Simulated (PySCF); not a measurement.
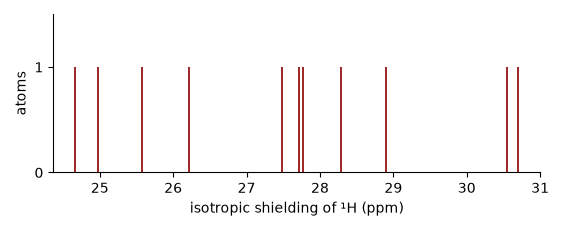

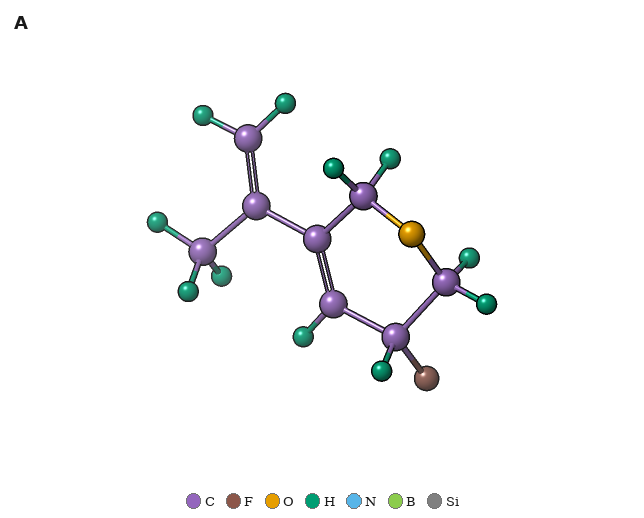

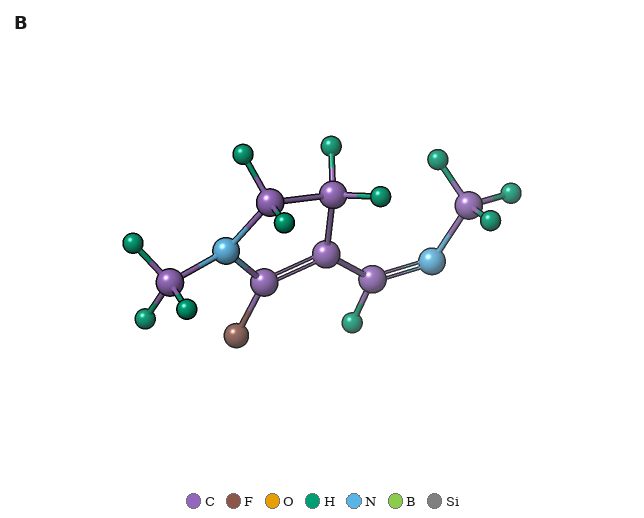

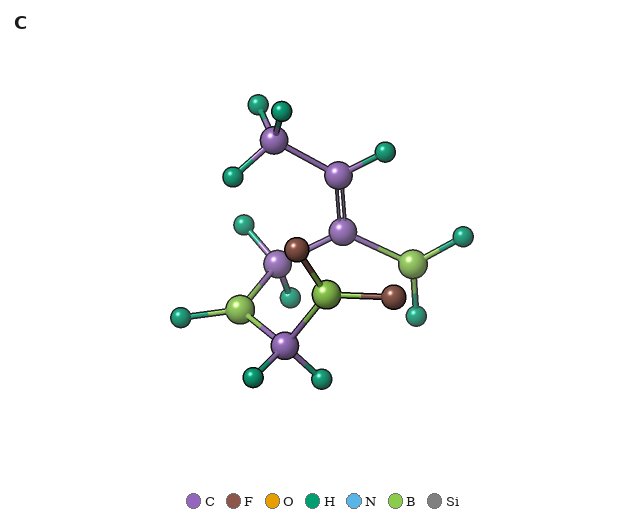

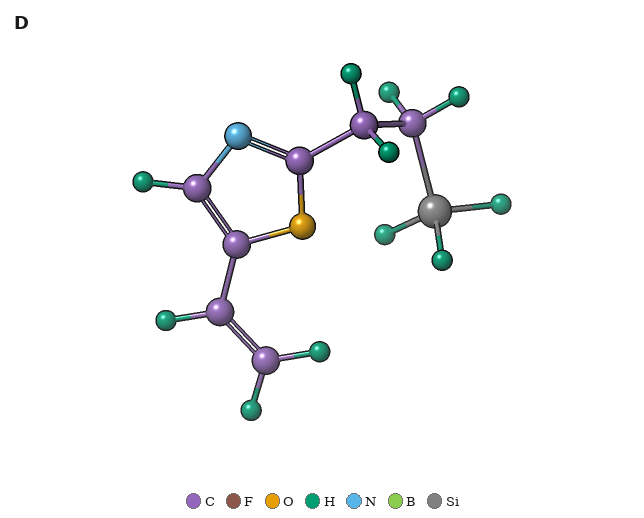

The sticks are computed shieldings of one of the molecules, for one fixed geometry (GFN2-xTB) with near-equal lines merged to their mean. Low shielding means a high chemical shift. Method: GIAO PBE0/pcSseg-1 NMR shielding, non-relativistic, gas phase (PySCF 2.14.0).

Question: Which molecule gives this pattern?

Answer: D, `C=Cc1cnc(CC[SiH3])o1`. Its 11 H atoms give lines at 24.67, 24.98, 25.58, 26.21, 27.48, 27.72, 27.77, 28.29, 28.90, 30.55, 30.70 ppm.

The geometry is semi-empirical. Around B, Si such bond lengths and angles can be off by a tenth of an ångström or more and by several degrees, and values that hang on the shape move with them.

Timing: 4 timed runs behind this (PBE0/pcSseg-1 NMR shielding; inputs of 21 atoms) needed 40 to 51 s of wall time each, on one thread of Arm Neoverse V2. The hosts were shared with other jobs, which can slow a run.
